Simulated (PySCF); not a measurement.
# Run report: BBr2, geometry relaxation

BBr2, multiplicity 2, computed with PBE0-D3(BJ)/def2-SVP geometry optimisation, gas phase (PySCF 2.14.0).

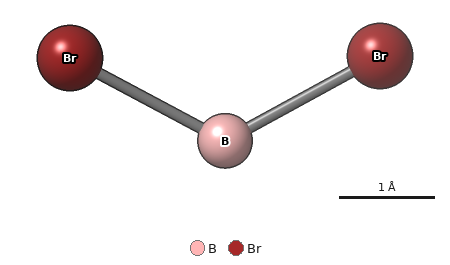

Fig. 1: The starting structure (ball-and-stick view, seen at a tilt).

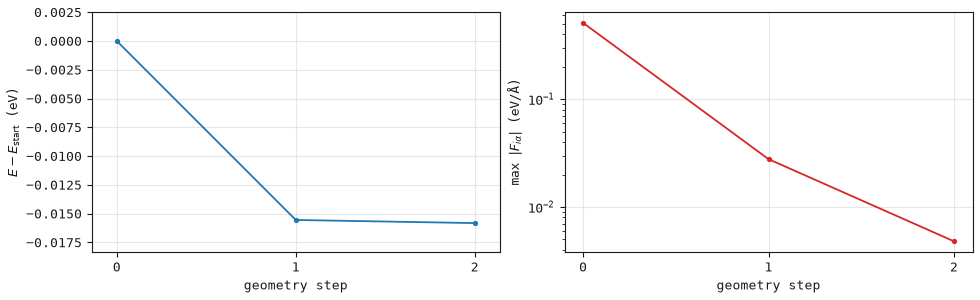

Fig. 2: Progress of the relaxation, step by step (steps are counted from 0).

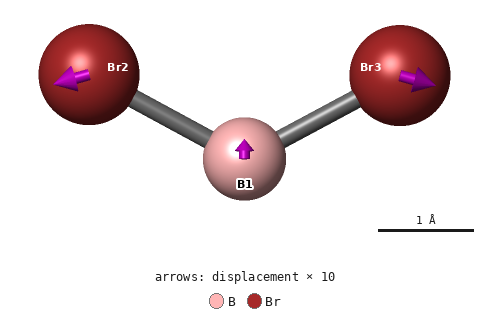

Fig. 3: The starting structure with the displacements as pink arrows, magnified 10 times (ball-and-stick view, seen on its broad side). The two geometries are laid on each other by the best rigid fit. The largest moves after the best rigid fit, 0.040 Å, are those of Br2 and Br3. By element the largest moves are Br 0.040 Å, B 0.021 Å. Distances before and after: B1–Br2 1.862 → 1.881 Å. Among the angles that change: Br2–B1–Br3 123.3° → 126.1°. Over 2 geometry steps the energy falls by 0.016 eV. Largest force component: 0.51 eV/Å at the start, 0.0048 eV/Å at the end. (Atoms are counted from 1 in the order of the input.)

The input that produced these results follows, with the program's output.

Input file
```
{"job": {"xc": "PBE0", "basis": "def2-SVP", "d3": "d3bj", "grid": 1, "kind": "geom"}, "charge": 0, "multiplicity": 2}
B      1.146096     0.689962     0.052212
Br     1.803242     2.424266    -0.117942
Br     2.229774    -0.785104     0.394991
```

The first line tells a small driver script what to run in PySCF; the rest is the geometry in Å.

Launch command:
```bash
OMP_NUM_THREADS=1 python <driver script> task.json out
```

Log
```
step   0  E = -5171.88525152  max force = 0.009962
step   1  E = -5171.88582278  max force = 0.000541
step   2  E = -5171.88583276  max force = 0.000092
optimisation converged
```

Trajectory as extended XYZ (Å, eV, eV/Å), 3 frames, from step=0 to step=2
```
3
Properties=species:S:1:pos:R:3:forces:R:3 step=0 energy=-140734.16603
B     1.1461    0.6900    0.0522   -0.1914  -0.0248  -0.0206
Br    1.8032    2.4243   -0.1179    0.0277   0.5122  -0.0730
Br    2.2298   -0.7851    0.3950    0.1637  -0.4874   0.0937
3
Properties=species:S:1:pos:R:3:forces:R:3 step=1 energy=-140734.18157
B     1.1677    0.6920    0.0515    0.0131  -0.0003   0.0017
Br    1.7854    2.4603   -0.1343   -0.0058  -0.0275   0.0014
Br    2.2247   -0.8234    0.4115   -0.0073   0.0278  -0.0030
3
Properties=species:S:1:pos:R:3:forces:R:3 step=2 energy=-140734.18185
B     1.1675    0.6885    0.0519    0.0012  -0.0008  -0.0002
Br    1.7766    2.4580   -0.1411   -0.0033  -0.0039  -0.0016
Br    2.2338   -0.8175    0.4180    0.0020   0.0048   0.0017
```

Results in brief

| quantity | value |
| --- | --- |
| outcome | converged |
| total energy | −5171.885833 hartree |
| ⟨S²⟩ | 0.754 |
| dipole moment | 0.53 D |
| point group | C2v |
| hardware | 1 CPU thread, shared host |
| wall time | 11 s |
| peak memory | 0.61 GiB |

Hardware used: one thread of Arm Neoverse V2. The machine was shared with other jobs.
